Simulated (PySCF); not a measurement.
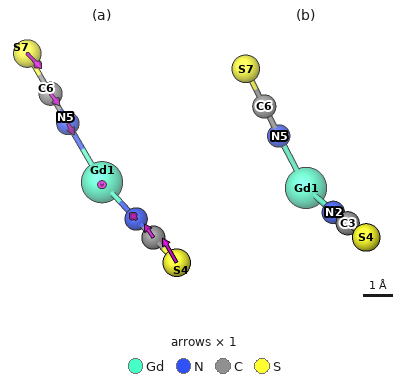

The structure of GdC2N2S2 (charge +1) before (left) and after (right) a relaxation, at one scale. The purple arrows give the displacements, at their true length.

Style: ball-and-stick. Shown from a free direction.

Computed with PySCF 2.14.0, RKS PBE0, Gd lcecp-1-SVP with ECP53, N def2-SVP, C def2-SVP, S def2-SVP; non-relativistic Hamiltonian with scalar-relativistic core potentials; density fitting. Set-up: symmetry kept (C2v).

**Describe what moved and what it gained.**

The largest moves after the best rigid fit, 1.01 Å, are those of S4 and S7. Largest moves by element: S 1.01 Å, C 0.61 Å, N 0.50 Å, Gd 0.50 Å. Some distances before and after: Gd1–N2 2.355 → 2.098 Å, Gd1–C3 3.545 → 3.313 Å, C3–S4 1.610 → 1.555 Å, N2–C3 1.190 → 1.221 Å. Among the angles between lasting bonds that change: N2–Gd1–N5 131.8° → 110.1°, Gd1–N5–C6 180.0° → 173.0°. Over 16 geometry steps the energy falls by 1.146 eV. The largest force component goes from 4.5 to 0.0074 eV/Å. Cost: 86 s on 2 threads of Intel(R) Xeon(R) 6975P-C (Granite Rapids), on a shared host, peak memory 0.99 GiB.
